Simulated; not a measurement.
## InHBrCl3: geometry relaxation (part 2 of 2)

InHBrCl3; RKS PBE0/def2-SVP. The input holds or restrains some coordinates. It belongs to a series of runs on one base structure; here: pulled along the bonds that form and break, towards end B.

Geometry of the input (Å):
```
In -0.7099  -0.5001  0.2391
Br 2.3426  -0.5538  0.0345
Cl -1.7419  -1.8039  -1.3444
Cl -1.4136  -0.3461  2.4179
H  1.5013  1.1572  -0.5349
Cl 0.0215  2.0468  -0.8123
```

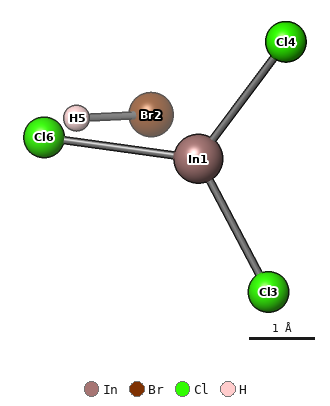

Fig. 1: The geometry at step 5 of the log (ball-and-stick view, seen at a tilt; atoms are numbered from 1 in the order of the input).

```
  distance In 0 - Cl 5 = 2.4124 Å
  distance H 4 - Br 1 = 1.4766 Å
  distance In 0 - Br 1 = 3.9120 Å
  distance H 4 - Cl 5 = 2.6246 Å
1254 factors; integrals over basis functions are off by at most 9.5e-4 eV
mean field -112767.90884698 eV, -4144.1442132924 hartree, gradient 8.0e-6 eV, S^2 0.000000; 1 other end points of the search recorded, 0 dependent functions left out
the calculation of the forces begins
reference -112767.90888293 eV, -4144.1442146137 hartree; 54, 54 occupied and 63, 63 virtual orbitals, 1254 factors
Total energy: -112767.90888293 eV, -4144.1442146137 hartree
Atom 0 at    -1.164478    -0.194136     0.166137 Å, force     0.442326     0.695242    -0.312911 eV/Å
Atom 1 at     2.728888    -0.390160    -0.160819 Å, force    -0.634979     0.923206    -0.139753 eV/Å
Atom 2 at    -1.759897    -1.867799    -1.321814 Å, force     0.002883     0.004930     0.005782 eV/Å
Atom 3 at    -1.542402    -0.351929     2.448370 Å, force     0.014821    -0.002201    -0.018548 eV/Å
Atom 4 at     2.076187     0.908665    -0.420227 Å, force     0.419260    -0.904430     0.149845 eV/Å
Atom 5 at    -0.338298     1.895459    -0.711746 Å, force    -0.244311    -0.716747     0.315585 eV/Å
Dipole moment:    -0.045731     0.066062    -0.000461 e Å
```

Trajectory as extended XYZ (Å, eV, eV/Å), 8 frames, from step=1 to step=8
```
6
Properties=species:S:1:pos:R:3:forces:R:3 step=1 energy=-112767.08472
In   -0.7099   -0.5001    0.2391    1.7218   1.0497  -0.5607
Br    2.3426   -0.5538    0.0345   -1.9240   1.3040  -0.3315
Cl   -1.7419   -1.8039   -1.3444   -0.0662  -0.1241  -0.2675
Cl   -1.4136   -0.3461    2.4179   -0.0344   0.0936   0.3100
H     1.5013    1.1572   -0.5349   -1.0386  -0.3135   0.1008
Cl    0.0215    2.0468   -0.8123    1.3415  -2.0097   0.7490
6
Properties=species:S:1:pos:R:3:forces:R:3 step=2 energy=-112767.01069
In   -0.8325   -0.4176    0.2159    1.3393   1.8394  -0.7965
Br    2.4588   -0.4862    0.0011   -1.9527   2.1543  -0.6366
Cl   -1.7446   -1.8054   -1.3483   -0.1085  -0.3263  -0.3841
Cl   -1.4156   -0.3444    2.4220   -0.0289   0.0230   0.4873
H     1.6382    1.0251   -0.4924    0.4265  -1.7194   0.5481
Cl   -0.1043    2.0287   -0.7984    0.3243  -1.9711   0.7818
6
Properties=species:S:1:pos:R:3:forces:R:3 step=3 energy=-112767.49257
In   -0.9548   -0.3219    0.1878    0.9252   2.0200  -0.8066
Br    2.5649   -0.4282   -0.0271   -1.5832   1.9837  -0.6012
Cl   -1.7457   -1.8108   -1.3535   -0.0862  -0.3524  -0.3272
Cl   -1.4155   -0.3449    2.4288   -0.0059  -0.0331   0.4263
H     1.7929    0.9052   -0.4570    0.9654  -1.8256   0.5732
Cl   -0.2418    2.0007   -0.7791   -0.2153  -1.7925   0.7355
6
Properties=species:S:1:pos:R:3:forces:R:3 step=4 energy=-112767.89450
In   -1.1090   -0.2071    0.1555    0.4993   1.0422  -0.4114
Br    2.6949   -0.3891   -0.0489   -0.7617   0.8458  -0.2515
Cl   -1.7495   -1.8235   -1.3635   -0.0169  -0.1003  -0.0563
Cl   -1.4167   -0.3469    2.4419    0.0011  -0.0311   0.0709
H     1.9501    0.8265   -0.4397    0.4992  -0.7698   0.2366
Cl   -0.3699    1.9403   -0.7454   -0.2210  -0.9868   0.4117
6
Properties=species:S:1:pos:R:3:forces:R:3 step=5 energy=-112767.88080
In   -1.1578   -0.1530    0.1098    0.4625   0.6710  -0.3072
Br    2.7516   -0.3426   -0.0527   -0.6419   0.8748  -0.3202
Cl   -1.8650   -1.9101   -1.2250    0.0422   0.0618  -0.1598
Cl   -1.5287   -0.4512    2.3695    0.0116   0.0784   0.2122
H     2.0987    0.9012   -0.5065    0.4299  -0.8522   0.3243
Cl   -0.2987    1.9557   -0.6952   -0.3043  -0.8338   0.2508
6
Properties=species:S:1:pos:R:3:forces:R:3 step=6 energy=-112767.89718
In   -1.1583   -0.2018    0.1876    0.3880   0.6836  -0.2764
Br    2.7270   -0.3983   -0.2432   -0.6214   0.9747  -0.0129
Cl   -1.7425   -1.8621   -1.3207    0.0008  -0.0163   0.0317
Cl   -1.5910   -0.3391    2.4696    0.0572   0.0049  -0.1425
H     2.0962    0.9331   -0.3608    0.4173  -0.9668   0.0276
Cl   -0.3316    1.8683   -0.7327   -0.2419  -0.6802   0.3726
6
Properties=species:S:1:pos:R:3:forces:R:3 step=7 energy=-112767.86804 accepted=F
In   -1.1631   -0.1909    0.1569    0.4632   0.7426  -0.2879
Br    2.7374   -0.3778   -0.0530   -0.8892   1.3357  -0.5056
Cl   -1.7769   -1.8624   -1.3249    0.0123   0.0121  -0.0203
Cl   -1.5228   -0.3763    2.4374    0.0017  -0.0044   0.0274
H     2.0720    0.8847   -0.5356    0.6501  -1.3064   0.5163
Cl   -0.3466    1.9228   -0.6809   -0.2381  -0.7797   0.2700
6
Properties=species:S:1:pos:R:3:forces:R:3 step=8 energy=-112767.90885
In   -1.1645   -0.1941    0.1661    0.4423   0.6952  -0.3129
Br    2.7289   -0.3902   -0.1608   -0.6350   0.9232  -0.1398
Cl   -1.7599   -1.8678   -1.3218    0.0029   0.0049   0.0058
Cl   -1.5424   -0.3519    2.4484    0.0148  -0.0022  -0.0185
H     2.0762    0.9087   -0.4202    0.4193  -0.9044   0.1498
Cl   -0.3383    1.8955   -0.7117   -0.2443  -0.7167   0.3156
```

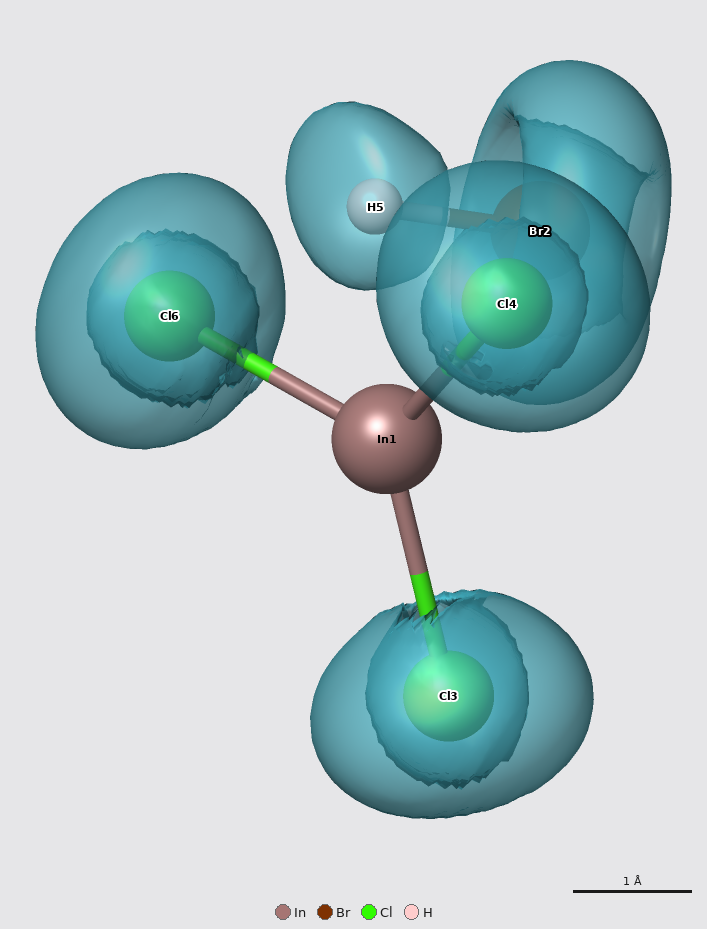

Fig. 2: Isosurface of the electron localisation function at 0.8 (cyan), seen at an oblique angle. Only the valence region is drawn (cores and ρ < 0.01 e/Å³ removed). Values along some short contacts: Cl6···H5 (2.62 Å): the ELF is only about 0.05 between them; a non-bonded, intermolecular contact. In–Cl (2.32 Å): the ELF peaks at about 0.80 in the valence shell of Cl, 0.8 Å from its nucleus, and drops to about 0.15 between the two atoms.

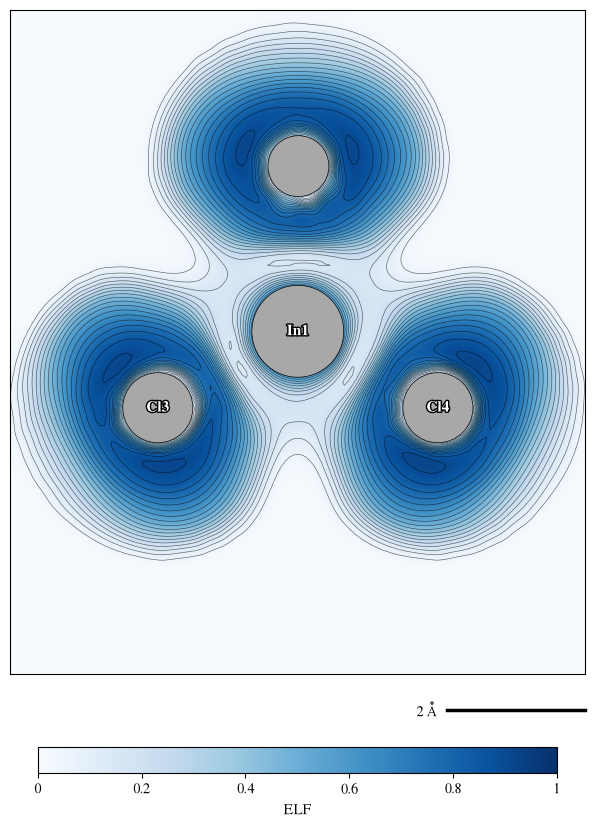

Fig. 3: ELF on the plane of atoms Cl3, In1 and Cl4. Grey discs, where drawn, cover atomic cores. In–Cl (2.32 Å): the ELF peaks at about 0.80 in the valence shell of Cl, 0.8 Å from its nucleus, and drops to about 0.15 between the two atoms.

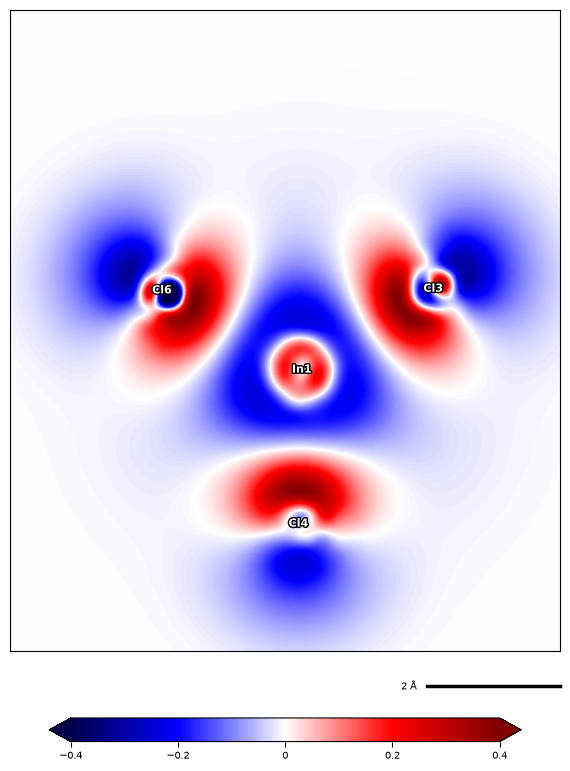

Fig. 4: The LUMO on the plane of atoms Cl3, In1 and Cl6 (values in Å⁻³ᐟ²; the overall sign is arbitrary). Its weight (Hirshfeld) is mainly on In1 (45 %), Cl6 (20 %), Cl4 (15 %) and Cl3 (15 %). Its energy is −3.27 eV.

Key numbers

```tsv
quantity	value
outcome	converged under the restraints of the input
total energy	−112767.9089 eV
mean-field energy	−112767.9089 eV
largest force (length of the vector) at the end, held atoms and coordinates included	1.129 eV/Å
hardware	2 threads of Intel Xeon @ 2.50GHz (Skylake/Cascade Lake), 189 GiB of memory available, shared host
wall time	81 s (CPU time 2.5 min)
peak memory	0.36 GiB
```
